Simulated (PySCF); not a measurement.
# BH⁺ with other numerical set-ups

Aim: see how much the energy and properties of BH⁺ depend on the numerical set-up.

Computed with PySCF 2.14.0. Level: method and basis as typed in the scripts.

## Step 1: The starting structure

BH⁺: 2 atoms, charge 1, spin multiplicity 2.

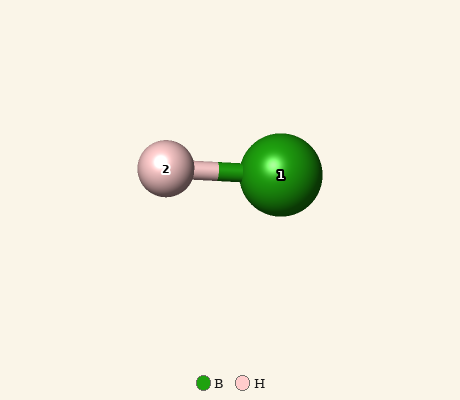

Start geometry, drawn with boron green, hydrogen pink; atoms are numbered from 1 in the order of the file.

## Step 2: The run that the others are compared with

The input, input.py:

```python
from pyscf import gto, scf

mol = gto.M(
    atom='B 0 0 0; H 0 0 1.235',
    basis='6-311++g**',
    charge=1,
    spin=1,
    symmetry=True,
    verbose=4,
)
mf = scf.UHF(mol)
mf.kernel()
mf.analyze()
print('orbital energies (hartree):', [e[max(0, n-3):n+3].round(4) for e, n in zip(mf.mo_energy, mol.nelec)])
```

Command:

```bash
OMP_NUM_THREADS=1 python input.py
```

Its log is not repeated here.

In short: E(SCF) = -24.818541 Eh, 10 cycles, ⟨S²⟩ = 0.756.

The bond length is a typed value, not an optimised one. The dipole of an ion depends on the origin.

## Step 3: Cc-pvtz

Edit 1 changes basis set: 6-311++g** → cc-pvtz.

input.py, as its differences from that of step 2:

```diff
@@ -4,3 +4,3 @@
     atom='B 0 0 0; H 0 0 1.235',
-    basis='6-311++g**',
+    basis='cc-pvtz',
     charge=1,
```

Command:

```bash
OMP_NUM_THREADS=1 python input.py
```

Standard output:

```text
[lines on the frontier levels of each cycle are left out]
PySCF version 2.14.0

[INPUT] verbose = 4
[INPUT] num. atoms = 2
[INPUT] num. electrons = 5
[INPUT] charge = 1
[INPUT] spin (= nelec alpha-beta = 2S) = 1
[INPUT] symmetry True subgroup None
[INPUT] Mole.unit = angstrom
[INPUT] Symbol           X                Y                Z      unit          X                Y                Z       unit  Magmom
[INPUT]  1 B      0.000000000000   0.000000000000   0.000000000000 AA    0.000000000000   0.000000000000   0.000000000000 Bohr   0.0
[INPUT]  2 H      0.000000000000   0.000000000000   1.235000000000 AA    0.000000000000   0.000000000000   2.333811763838 Bohr   0.0

nuclear repulsion = 2.14241785797571
point group symmetry = Coov
symmetry origin: [0.         0.         0.38896863]
symmetry axis x: [1. 0. 0.]
symmetry axis y: [0. 1. 0.]
symmetry axis z: [0. 0. 1.]
num. orbitals of irrep A1 = 16
num. orbitals of irrep E1x = 9
num. orbitals of irrep E1y = 9
num. orbitals of irrep E2x = 4
num. orbitals of irrep E2y = 4
num. orbitals of irrep E3x = 1
num. orbitals of irrep E3y = 1
number of shells = 15
number of NR pGTOs = 58
number of NR cGTOs = 44
basis = cc-pvtz
ecp = {}

******** <class 'pyscf.scf.uhf_symm.SymAdaptedUHF'> ********
method = SymAdaptedUHF
initial guess = minao
damping factor = 0
level_shift factor = 0
DIIS = <class 'pyscf.scf.diis.CDIIS'>
diis_start_cycle = 1
diis_space = 8
diis_damp = 0
SCF conv_tol = 1e-09
SCF conv_tol_grad = None
SCF max_cycles = 50
direct_scf = True
direct_scf_tol = 1e-13
number electrons alpha = 3  beta = 2
Freeze 0 electrons in irreps []
    5 free electrons in irreps A1 E1x E1y E2x E2y E3x E3y
Set gradient conv threshold to 3.16228e-05
init E= -24.9067567322389

cycle= 1 E= -24.7465708004179  delta_E= 0.16  |g|= 0.213  |ddm|= 0.623
cycle= 2 E= -24.8082497100083  delta_E= -0.0617  |g|= 0.0708  |ddm|= 0.396
cycle= 3 E= -24.8174956934511  delta_E= -0.00925  |g|= 0.0295  |ddm|= 0.133
cycle= 4 E= -24.8196883722587  delta_E= -0.00219  |g|= 0.0114  |ddm|= 0.0592
cycle= 5 E= -24.8200500685438  delta_E= -0.000362  |g|= 0.00484  |ddm|= 0.0206
cycle= 6 E= -24.8201165398445  delta_E= -6.65e-05  |g|= 0.000967  |ddm|= 0.0133
cycle= 7 E= -24.8201182577816  delta_E= -1.72e-06  |g|= 0.000315  |ddm|= 0.00181
cycle= 8 E= -24.8201184519442  delta_E= -1.94e-07  |g|= 3.99e-05  |ddm|= 0.000655
cycle= 9 E= -24.8201184546044  delta_E= -2.66e-09  |g|= 3.98e-06  |ddm|= 9.33e-05
cycle= 10 E= -24.8201184546344  delta_E= -3e-11  |g|= 7.46e-07  |ddm|= 1.13e-05
Extra cycle  E= -24.8201184546351  delta_E= -6.89e-13  |g|= 2.94e-07  |ddm|= 1.06e-06
converged SCF energy = -24.8201184546351  <S^2> = 0.75588793  2S+1 = 2.0058793
**** SCF Summaries ****
Total Energy =                         -24.820118454635097
Nuclear Repulsion Energy =               2.142417857975709
One-electron Energy =                  -34.937328170301612
Two-electron Energy =                    7.974791857690808
Two-electron Coulomb Energy =           11.892549460878975
DFT Exchange-Correlation Energy =       -3.917757603188167
TODO: total wave-function symmetry for Coov
alpha occupancy for each irrep:     A1  E1x  E1y  E2x  E2y  E3x  E3y
                                     3    0    0    0    0    0    0
beta  occupancy for each irrep:     A1  E1x  E1y  E2x  E2y  E3x  E3y
                                     2    0    0    0    0    0    0
**** MO energy ****
alpha MO #1 (A1 #1), energy= -8.12506395119533 occ= 1
alpha MO #2 (A1 #2), energy= -1.00807768280576 occ= 1
alpha MO #3 (A1 #3), energy= -0.809594352814203 occ= 1
alpha MO #4 (E1x #1), energy= -0.269590000003491 occ= 0
alpha MO #5 (E1y #1), energy= -0.269590000003491 occ= 0
alpha MO #6 (A1 #4), energy= -0.0316851288740461 occ= 0
alpha MO #7 (A1 #5), energy= 0.0132195788916727 occ= 0
alpha MO #8 (A1 #6), energy= 0.0477642027082084 occ= 0
alpha MO #9 (E1x #2), energy= 0.0600948844338189 occ= 0
alpha MO #10 (E1y #2), energy= 0.0600948844338189 occ= 0
alpha MO #11 (E1x #3), energy= 0.220424123358332 occ= 0
alpha MO #12 (E1y #3), energy= 0.220424123358332 occ= 0
alpha MO #13 (E2x #1), energy= 0.253667740848075 occ= 0
alpha MO #14 (E2y #1), energy= 0.253667740848075 occ= 0
alpha MO #15 (A1 #7), energy= 0.274537833558672 occ= 0
alpha MO #16 (A1 #8), energy= 0.510843613402885 occ= 0
alpha MO #17 (E1x #4), energy= 0.797237621503529 occ= 0
alpha MO #18 (E1y #4), energy= 0.797237621503529 occ= 0
alpha MO #19 (A1 #9), energy= 1.02878146054145 occ= 0
alpha MO #20 (E1x #5), energy= 1.15454980051214 occ= 0
alpha MO #21 (E1y #5), energy= 1.15454980051214 occ= 0
alpha MO #22 (A1 #10), energy= 1.26056220620178 occ= 0
alpha MO #23 (E2x #2), energy= 1.55258502835505 occ= 0
alpha MO #24 (E2y #2), energy= 1.55258502835505 occ= 0
alpha MO #25 (E3x #1), energy= 1.56050257441728 occ= 0
alpha MO #26 (E3y #1), energy= 1.56050257441728 occ= 0
alpha MO #27 (E1x #6), energy= 1.62232466346383 occ= 0
alpha MO #28 (E1y #6), energy= 1.62232466346383 occ= 0
alpha MO #29 (E2x #3), energy= 1.66240315699529 occ= 0
alpha MO #30 (E2y #3), energy= 1.66240315699529 occ= 0
alpha MO #31 (A1 #11), energy= 1.68624240973475 occ= 0
alpha MO #32 (A1 #12), energy= 1.84772939971324 occ= 0
alpha MO #33 (E1x #7), energy= 1.88022356919439 occ= 0
alpha MO #34 (E1y #7), energy= 1.88022356919439 occ= 0
alpha MO #35 (A1 #13), energy= 2.70830370858878 occ= 0
alpha MO #36 (E2x #4), energy= 3.36748440792028 occ= 0
alpha MO #37 (E2y #4), energy= 3.36748440792028 occ= 0
alpha MO #38 (E1x #8), energy= 3.76727897353613 occ= 0
alpha MO #39 (E1y #8), energy= 3.76727897353613 occ= 0
alpha MO #40 (A1 #14), energy= 3.95034836291439 occ= 0
alpha MO #41 (E1x #9), energy= 4.15769933898548 occ= 0
alpha MO #42 (E1y #9), energy= 4.15769933898548 occ= 0
alpha MO #43 (A1 #15), energy= 4.35669431913028 occ= 0
alpha MO #44 (A1 #16), energy= 5.42621818368037 occ= 0
beta  MO #1 (A1 #1), energy= -8.0973644253385 occ= 1
beta  MO #2 (A1 #2), energy= -0.94764376302955 occ= 1
beta  MO #3 (A1 #3), energy= -0.281415123384046 occ= 0
beta  MO #4 (E1x #1), energy= -0.231449608021361 occ= 0
beta  MO #5 (E1y #1), energy= -0.231449608021361 occ= 0
beta  MO #6 (A1 #4), energy= -0.0119775291707915 occ= 0
beta  MO #7 (A1 #5), energy= 0.0279732537263628 occ= 0
beta  MO #8 (E1x #2), energy= 0.0750760518080056 occ= 0
beta  MO #9 (E1y #2), energy= 0.0750760518080056 occ= 0
beta  MO #10 (A1 #6), energy= 0.122098841237815 occ= 0
beta  MO #11 (E1x #3), energy= 0.254463126359167 occ= 0
beta  MO #12 (E1y #3), energy= 0.254463126359167 occ= 0
beta  MO #13 (E2x #1), energy= 0.264198508476891 occ= 0
beta  MO #14 (E2y #1), energy= 0.264198508476891 occ= 0
beta  MO #15 (A1 #7), energy= 0.312652405560996 occ= 0
beta  MO #16 (A1 #8), energy= 0.53431334807904 occ= 0
beta  MO #17 (E1x #4), energy= 0.813879319670304 occ= 0
beta  MO #18 (E1y #4), energy= 0.813879319670304 occ= 0
beta  MO #19 (A1 #9), energy= 1.08766161751223 occ= 0
beta  MO #20 (E1x #5), energy= 1.16818529293118 occ= 0
beta  MO #21 (E1y #5), energy= 1.16818529293118 occ= 0
beta  MO #22 (A1 #10), energy= 1.29541646391042 occ= 0
beta  MO #23 (E3x #1), energy= 1.57164380360802 occ= 0
beta  MO #24 (E3y #1), energy= 1.57164380360802 occ= 0
beta  MO #25 (E2x #2), energy= 1.57428555147216 occ= 0
beta  MO #26 (E2y #2), energy= 1.57428555147216 occ= 0
beta  MO #27 (E1x #6), energy= 1.67639114766148 occ= 0
beta  MO #28 (E1y #6), energy= 1.67639114766148 occ= 0
beta  MO #29 (E2x #3), energy= 1.68347724825007 occ= 0
beta  MO #30 (E2y #3), energy= 1.68347724825007 occ= 0
beta  MO #31 (A1 #11), energy= 1.72601808310959 occ= 0
beta  MO #32 (A1 #12), energy= 1.9071045566023 occ= 0
beta  MO #33 (E1x #7), energy= 1.90777987595646 occ= 0
beta  MO #34 (E1y #7), energy= 1.90777987595646 occ= 0
beta  MO #35 (A1 #13), energy= 2.73544885231499 occ= 0
beta  MO #36 (E2x #4), energy= 3.378969536255 occ= 0
beta  MO #37 (E2y #4), energy= 3.378969536255 occ= 0
beta  MO #38 (E1x #8), energy= 3.78753376742393 occ= 0
beta  MO #39 (E1y #8), energy= 3.78753376742393 occ= 0
beta  MO #40 (A1 #14), energy= 3.96551778355554 occ= 0
beta  MO #41 (E1x #9), energy= 4.1689512078718 occ= 0
beta  MO #42 (E1y #9), energy= 4.1689512078718 occ= 0
beta  MO #43 (A1 #15), energy= 4.37286279104833 occ= 0
beta  MO #44 (A1 #16), energy= 5.45206938971107 occ= 0
 ** Mulliken pop alpha/beta on meta-lowdin orthogonal AOs **
 ** Mulliken pop       alpha | beta **
pop of  0 B 1s        1.00000 | 0.99994
pop of  0 B 2s        0.81381 | 0.46745
pop of  0 B 3s        0.00665 | 0.00276
pop of  0 B 4s        0.00020 | 0.00015
pop of  0 B 2px       0.00000 | 0.00000
pop of  0 B 2py       0.00000 | 0.00000
pop of  0 B 2pz       0.68994 | 0.15908
pop of  0 B 3px       0.00000 | 0.00000
pop of  0 B 3py       0.00000 | 0.00000
pop of  0 B 3pz       0.01467 | 0.00510
pop of  0 B 4px       0.00000 | 0.00000
pop of  0 B 4py       0.00000 | 0.00000
pop of  0 B 4pz       0.00049 | 0.00021
pop of  0 B 3dxy      0.00000 | 0.00000
pop of  0 B 3dyz      0.00000 | 0.00000
pop of  0 B 3dz^2     0.00374 | 0.00217
pop of  0 B 3dxz      0.00000 | 0.00000
pop of  0 B 3dx2-y2    0.00000 | 0.00000
pop of  0 B 4dxy      0.00000 | 0.00000
pop of  0 B 4dyz      0.00000 | 0.00000
pop of  0 B 4dz^2     0.00015 | 0.00003
pop of  0 B 4dxz      0.00000 | 0.00000
pop of  0 B 4dx2-y2    0.00000 | 0.00000
pop of  0 B 4f-3      0.00000 | 0.00000
pop of  0 B 4f-2      0.00000 | 0.00000
pop of  0 B 4f-1      0.00000 | 0.00000
pop of  0 B 4f+0      0.00042 | 0.00018
pop of  0 B 4f+1      0.00000 | 0.00000
pop of  0 B 4f+2      0.00000 | 0.00000
pop of  0 B 4f+3      0.00000 | 0.00000
pop of  1 H 1s        0.45675 | 0.35337
pop of  1 H 2s        0.00913 | 0.00647
pop of  1 H 3s        0.00085 | 0.00080
pop of  1 H 2px       0.00000 | 0.00000
pop of  1 H 2py       0.00000 | 0.00000
pop of  1 H 2pz       0.00284 | 0.00209
pop of  1 H 3px       0.00000 | 0.00000
pop of  1 H 3py       0.00000 | 0.00000
pop of  1 H 3pz       0.00009 | 0.00005
pop of  1 H 3dxy      0.00000 | 0.00000
pop of  1 H 3dyz      0.00000 | 0.00000
pop of  1 H 3dz^2     0.00027 | 0.00016
pop of  1 H 3dxz      0.00000 | 0.00000
pop of  1 H 3dx2-y2    0.00000 | 0.00000
In total             3.00000 | 2.00000
 ** Mulliken atomic charges   ( Nelec_alpha | Nelec_beta ) **
charge of  0B =      0.83287  (     2.53006      1.63706 )
charge of  1H =      0.16713  (     0.46994      0.36294 )

WARN: System has nonzero charge 1; the dipole moment is origin-dependent.
Location of origin: [0. 0. 0.]

Dipole moment(X, Y, Z, Debye):  0.00000,  0.00000,  0.83947
orbital energies (hartree): [array([-8.1251, -1.0081, -0.8096, -0.2696, -0.2696, -0.0317]), array([-8.0974, -0.9476, -0.2814, -0.2314, -0.2314])]
```

Run time: 0.9 s. Hardware: 1 thread of Intel Xeon Platinum 8488C, shared host.

Result: E(SCF) = -24.820118 Eh (-0.0429 eV from the base), 10 cycles, ⟨S²⟩ = 0.756.

## Step 4: Spin-free X2C on

Edit 2 changes spin-free X2C: off → on.

input.py, as its differences from that of step 2:

```diff
@@ -11,2 +11,3 @@
 mf = scf.UHF(mol)
+mf = mf.sfx2c1e()
 mf.kernel()
```

Command:

```bash
OMP_NUM_THREADS=1 python input.py
```

Standard output:

```text
[lines on the frontier levels of each cycle are left out]
[... 19 set-up lines left out, the same as in an earlier log ...]
num. orbitals of irrep A1 = 15
num. orbitals of irrep E1x = 6
num. orbitals of irrep E1y = 6
num. orbitals of irrep E2x = 1
num. orbitals of irrep E2y = 1
[... 1 set-up line left out, the same as in an earlier log ...]
number of NR pGTOs = 44
number of NR cGTOs = 29
basis = 6-311++g**
[... 2 set-up lines left out, the same as in an earlier log ...]
******** <class 'pyscf.x2c.sfx2c1e.sfX2C1eSymAdaptedUHF'> ********
method = sfX2C1eSymAdaptedUHF
[... 14 set-up lines left out, the same as in an earlier log ...]
******** <class 'pyscf.x2c.sfx2c1e.SpinFreeX2CHelper'> ********
approx = 1e
xuncontract = 1
[... 1 set-up line left out, the same as in an earlier log ...]
    5 free electrons in irreps A1 E1x E1y E2x E2y
[... 1 set-up line left out, the same as in an earlier log ...]
init E= -24.9120094016455

cycle= 1 E= -24.749153615762  delta_E= 0.163  |g|= 0.213  |ddm|= 0.689
cycle= 2 E= -24.8130257918147  delta_E= -0.0639  |g|= 0.0705  |ddm|= 0.433
cycle= 3 E= -24.8224746358725  delta_E= -0.00945  |g|= 0.029  |ddm|= 0.145
cycle= 4 E= -24.8246119783793  delta_E= -0.00214  |g|= 0.0113  |ddm|= 0.0713
cycle= 5 E= -24.8249654791723  delta_E= -0.000354  |g|= 0.00491  |ddm|= 0.0285
cycle= 6 E= -24.8250337549282  delta_E= -6.83e-05  |g|= 0.00101  |ddm|= 0.0163
cycle= 7 E= -24.8250357964849  delta_E= -2.04e-06  |g|= 0.000327  |ddm|= 0.00248
cycle= 8 E= -24.8250360102344  delta_E= -2.14e-07  |g|= 3.08e-05  |ddm|= 0.000907
cycle= 9 E= -24.8250360117268  delta_E= -1.49e-09  |g|= 3.09e-06  |ddm|= 7.14e-05
cycle= 10 E= -24.825036011747  delta_E= -2.02e-11  |g|= 4.63e-07  |ddm|= 1.22e-05
Extra cycle  E= -24.8250360117473  delta_E= -2.77e-13  |g|= 1.87e-07  |ddm|= 1.02e-06
converged SCF energy = -24.8250360117473  <S^2> = 0.75586885  2S+1 = 2.0058603
**** SCF Summaries ****
Total Energy =                         -24.825036011747301
Nuclear Repulsion Energy =               2.142417857975709
One-electron Energy =                  -34.947173140179558
Two-electron Energy =                    7.979719270456548
Two-electron Coulomb Energy =           11.900374020638463
DFT Exchange-Correlation Energy =       -3.920654750181915
TODO: total wave-function symmetry for Coov
alpha occupancy for each irrep:     A1  E1x  E1y  E2x  E2y
                                     3    0    0    0    0
beta  occupancy for each irrep:     A1  E1x  E1y  E2x  E2y
                                     2    0    0    0    0
**** MO energy ****
alpha MO #1 (A1 #1), energy= -8.12544081416795 occ= 1
alpha MO #2 (A1 #2), energy= -1.00774008283804 occ= 1
alpha MO #3 (A1 #3), energy= -0.809358943095564 occ= 1
alpha MO #4 (E1x #1), energy= -0.269521991997826 occ= 0
alpha MO #5 (E1y #1), energy= -0.269521991997826 occ= 0
alpha MO #6 (A1 #4), energy= -0.110282746945968 occ= 0
alpha MO #7 (A1 #5), energy= -0.0773223684531565 occ= 0
alpha MO #8 (E1x #2), energy= -0.0629796601962007 occ= 0
alpha MO #9 (E1y #2), energy= -0.0629796601962007 occ= 0
alpha MO #10 (A1 #6), energy= -0.0567851757813767 occ= 0
alpha MO #11 (A1 #7), energy= 0.0468709372623319 occ= 0
alpha MO #12 (A1 #8), energy= 0.188324475317938 occ= 0
alpha MO #13 (E1x #3), energy= 0.247181575690619 occ= 0
alpha MO #14 (E1y #3), energy= 0.247181575690619 occ= 0
alpha MO #15 (A1 #9), energy= 0.249612592962931 occ= 0
alpha MO #16 (A1 #10), energy= 0.44559651808963 occ= 0
alpha MO #17 (E1x #4), energy= 0.60956931289199 occ= 0
alpha MO #18 (E1y #4), energy= 0.60956931289199 occ= 0
alpha MO #19 (E2x #1), energy= 0.67802943446574 occ= 0
alpha MO #20 (E2y #1), energy= 0.67802943446574 occ= 0
alpha MO #21 (A1 #11), energy= 0.944143084893984 occ= 0
alpha MO #22 (E1x #5), energy= 1.53286704383136 occ= 0
alpha MO #23 (E1y #5), energy= 1.53286704383136 occ= 0
alpha MO #24 (E1x #6), energy= 1.73760968666423 occ= 0
alpha MO #25 (E1y #6), energy= 1.73760968666423 occ= 0
alpha MO #26 (A1 #12), energy= 1.75814732556136 occ= 0
alpha MO #27 (A1 #13), energy= 2.25441571347393 occ= 0
alpha MO #28 (A1 #14), energy= 2.55760586825745 occ= 0
alpha MO #29 (A1 #15), energy= 14.4923209074531 occ= 0
beta  MO #1 (A1 #1), energy= -8.09748562374928 occ= 1
beta  MO #2 (A1 #2), energy= -0.947708914448251 occ= 1
beta  MO #3 (A1 #3), energy= -0.28151468827066 occ= 0
beta  MO #4 (E1x #1), energy= -0.231083437865978 occ= 0
beta  MO #5 (E1y #1), energy= -0.231083437865978 occ= 0
beta  MO #6 (A1 #4), energy= -0.10664809435737 occ= 0
beta  MO #7 (A1 #5), energy= -0.0632230975989376 occ= 0
beta  MO #8 (E1x #2), energy= -0.0575774564688098 occ= 0
beta  MO #9 (E1y #2), energy= -0.0575774564688098 occ= 0
beta  MO #10 (A1 #6), energy= -0.0424349193108888 occ= 0
beta  MO #11 (A1 #7), energy= 0.0763642658536874 occ= 0
beta  MO #12 (A1 #8), energy= 0.203759360469427 occ= 0
beta  MO #13 (E1x #3), energy= 0.262333311139574 occ= 0
beta  MO #14 (E1y #3), energy= 0.262333311139574 occ= 0
beta  MO #15 (A1 #9), energy= 0.328795920243838 occ= 0
beta  MO #16 (A1 #10), energy= 0.470049511742866 occ= 0
beta  MO #17 (E1x #4), energy= 0.668067583594002 occ= 0
beta  MO #18 (E1y #4), energy= 0.668067583594002 occ= 0
beta  MO #19 (E2x #1), energy= 0.699424264085532 occ= 0
beta  MO #20 (E2y #1), energy= 0.699424264085532 occ= 0
beta  MO #21 (A1 #11), energy= 1.00331347390149 occ= 0
beta  MO #22 (E1x #5), energy= 1.56076687611536 occ= 0
beta  MO #23 (E1y #5), energy= 1.56076687611536 occ= 0
beta  MO #24 (E1x #6), energy= 1.75085657742098 occ= 0
beta  MO #25 (E1y #6), energy= 1.75085657742098 occ= 0
beta  MO #26 (A1 #12), energy= 1.81305067474658 occ= 0
beta  MO #27 (A1 #13), energy= 2.28487541758941 occ= 0
beta  MO #28 (A1 #14), energy= 2.5802536366255 occ= 0
beta  MO #29 (A1 #15), energy= 14.5190591046716 occ= 0
 ** Mulliken pop alpha/beta on meta-lowdin orthogonal AOs **
 ** Mulliken pop       alpha | beta **
pop of  0 B 1s        1.00000 | 0.99994
pop of  0 B 2s        0.81452 | 0.46723
pop of  0 B 3s        0.00711 | 0.00338
pop of  0 B 4s        0.00015 | 0.00013
pop of  0 B 5s        0.00003 | 0.00006
pop of  0 B 2px       0.00000 | 0.00000
pop of  0 B 2py       0.00000 | 0.00000
pop of  0 B 2pz       0.68903 | 0.15921
pop of  0 B 3px       0.00000 | 0.00000
pop of  0 B 3py       0.00000 | 0.00000
pop of  0 B 3pz       0.01518 | 0.00558
pop of  0 B 4px       0.00000 | 0.00000
pop of  0 B 4py       0.00000 | 0.00000
pop of  0 B 4pz       0.00011 | 0.00010
pop of  0 B 5px       0.00000 | 0.00000
pop of  0 B 5py       0.00000 | 0.00000
pop of  0 B 5pz       0.00040 | 0.00012
pop of  0 B 3dxy      0.00000 | 0.00000
pop of  0 B 3dyz      0.00000 | 0.00000
pop of  0 B 3dz^2     0.00309 | 0.00181
pop of  0 B 3dxz      0.00000 | 0.00000
pop of  0 B 3dx2-y2    0.00000 | 0.00000
pop of  1 H 1s        0.45732 | 0.35332
pop of  1 H 2s        0.00811 | 0.00600
pop of  1 H 3s        0.00143 | 0.00095
pop of  1 H 4s        0.00088 | 0.00034
pop of  1 H 2px       0.00000 | 0.00000
pop of  1 H 2py       0.00000 | 0.00000
pop of  1 H 2pz       0.00266 | 0.00180
In total             3.00000 | 2.00000
 ** Mulliken atomic charges   ( Nelec_alpha | Nelec_beta ) **
charge of  0B =      0.83281  (     2.52960      1.63759 )
charge of  1H =      0.16719  (     0.47040      0.36241 )
Dipole moment(X, Y, Z, Debye):  0.00000, -0.00000,  0.83649
orbital energies (hartree): [array([-8.1254, -1.0077, -0.8094, -0.2695, -0.2695, -0.1103]), array([-8.0975, -0.9477, -0.2815, -0.2311, -0.2311])]
```

It took 0.9 s on 1 thread of Intel Xeon Platinum 8488C, shared host.

This run: E(SCF) = -24.825036 Eh (-0.1768 eV from the base), 10 cycles, ⟨S²⟩ = 0.756.

(Continued in part 2 of 3.)
